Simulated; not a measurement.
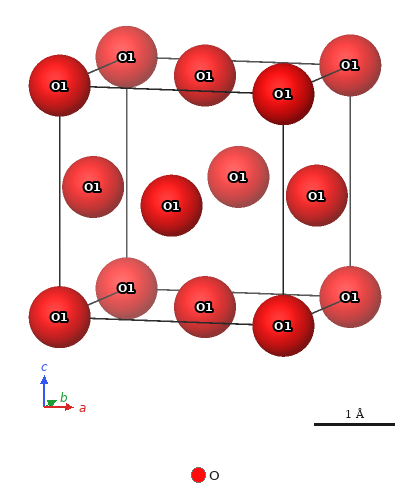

The structure as given in the input (ball-and-stick view of the cell 4 times as large as that of the calculation, set on its symmetry axes, seen slightly off an axis; atoms are numbered from 1 in the order of the input).

# Single-point calculation, with input and output: O

- system: O (Fm-3m, 1 atom in the cell)
- method: DFT, PBE, all-electron LAPW

### The input
```yaml
crystal:
  lattice:
    - [0.0, 1.4750991579, 1.4750991579]
    - [1.4750991579, 0.0, 1.4750991579]
    - [1.4750991579, 1.4750991579, 0.0]
  atoms:
    - { symbol: O, position: [0.0, 0.0, 0.0] }
kpoints:
  mp_grid: { grid: [20, 20, 20] }
scf:
  occupations: { method: fermi_dirac, width: 0.1 }
  max_iter: "yes please"
hamiltonian:
  xc: pbe
  pseudopotentials: { kind: all_electron, lapw: { basis_error: 0.001 } }
output:
  forces: true
  stress: true
  eigenvalues: true
  populations: true
```

Run on 1 thread of Intel Xeon @ 2.90GHz (Ice Lake), 64 GiB of memory available, shared host.

Launched with:
```bash
dft run input.yaml --threads 1 --pin off --max-ram 2048MiB --backend cpu --events-out ev --progress --plain --runs-dir out
```

### The program's output
```
Error: YAML parse error: error: line 12 column 13: invalid u64
  --> <input>:12:13
   |
10 | scf:
11 |   occupations: { method: fermi_dirac, width: 0.1 }
12 |   max_iter: "yes please"
   |             ^ invalid u64
13 | hamiltonian:
14 |   xc: pbe
   |
```

### Outcome

```tsv
quantity	value
outcome	refused by the program
space group (tolerance 0.01 Å)	Fm-3m (225)
```

### Diagnosis

A setting was made wrong on purpose: a value of the wrong type. The program refused the input: “YAML parse error: error: line 12 column 13: invalid u64 --> <input>:12:13 | 10 | scf: 11 | occupations: { method: fermi_dirac, width: 0.1 } 12 | max_iter: "yes please" | ^ invalid u64 13 | hamiltonian: 14 | xc: pbe |”

Time and hardware: the run behind this lasted 0.03 s of wall time on one thread of Intel Xeon Platinum 8375C (Ice Lake). The machine was shared with other jobs. The program was a development build.
